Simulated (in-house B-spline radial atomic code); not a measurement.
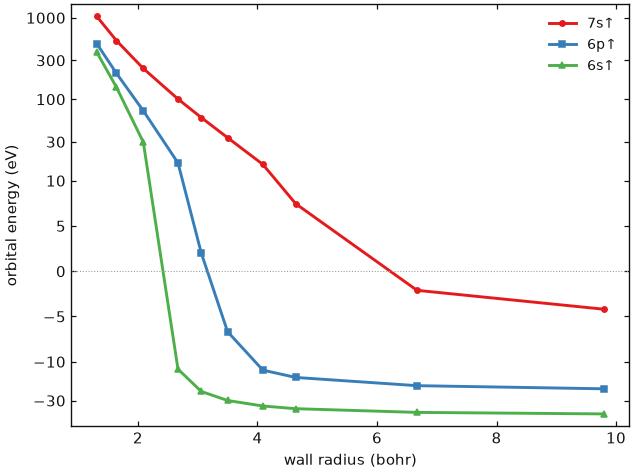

System: a free Ra atom, configuration [Rn] 7s2. It is put inside a hard spherical wall of varying radius. Level of theory: scalar-relativistic (spin-free one-electron X2C) Hartree-Fock, spin-polarised, average of configuration, Fermi nucleus, hard spherical wall, basis-set limit. Computed with an in-house B-spline radial code. The plot shows the outer orbital energies (spin up), on a scale that is linear within ±10 eV and logarithmic beyond.

Q: How do the levels move, and do any cross?

A: The levels rise as the wall closes in: 7s↑ goes from −4.20 eV at 9.8 bohr to 1043 eV at 1.31 bohr and passes zero between 6.67 and 4.64 bohr. No two of the levels drawn cross. The fastest to rise is 7s↑ (by 1047 eV), the slowest 6s↑ (by 423.3 eV): the wall presses hardest on the most extended orbitals.

Timing: 10 timed runs behind this took 0.16 to 0.22 s of wall time each (median 0.18 s), on one thread (processor not recorded).
